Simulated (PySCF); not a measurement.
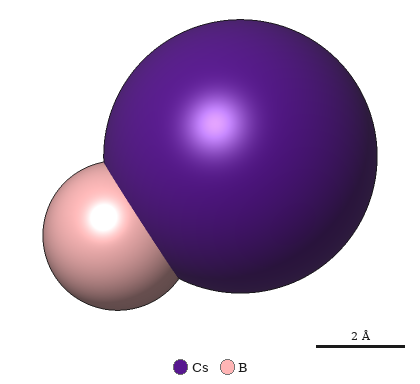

A diatomic species, drawn at its wB97X/def2-SVPD (UKS) bond length. State: charge −1, doublet. Singly occupied orbitals: π↑. Program: PySCF 2.14.0; Cs def2-SVPD with ECP46, B def2-SVPD; scalar-relativistic core potentials.

Give the equilibrium distance, the harmonic wavenumber and the dissociation energy to ground-configuration atoms with CCSD/def2-SVPD (ROHF); M06/def2-SVPD (UKS); PBE/def2-SVPD (UKS); PBE0/def2-SVPD (UKS); SCS-MP2/def2-SVPD (ROHF); r2SCAN/def2-SVPD (UKS); r2SCAN0/def2-SVPD (UKS); wB97X/def2-SVPD (UKS).

The species is CsB⁻.

```tsv
level	r_e (Å)	ω_e (cm⁻¹)	D_e (eV)
CCSD/def2-SVPD (ROHF)	3.401	188	0.58
M06/def2-SVPD (UKS)	3.367	179	0.83
PBE/def2-SVPD (UKS)	3.404	167	1.16
PBE0/def2-SVPD (UKS)	3.361	184	1.07
SCS-MP2/def2-SVPD (ROHF)	3.771	97	0.19
r2SCAN/def2-SVPD (UKS)	3.392	179	1.27
r2SCAN0/def2-SVPD (UKS)	3.366	188	1.15
wB97X/def2-SVPD (UKS)	3.334	205	0.77
```

The run warned: large T1 diagnostic. The determinant isn't a pure spin state (⟨S²⟩ up to 1.71).
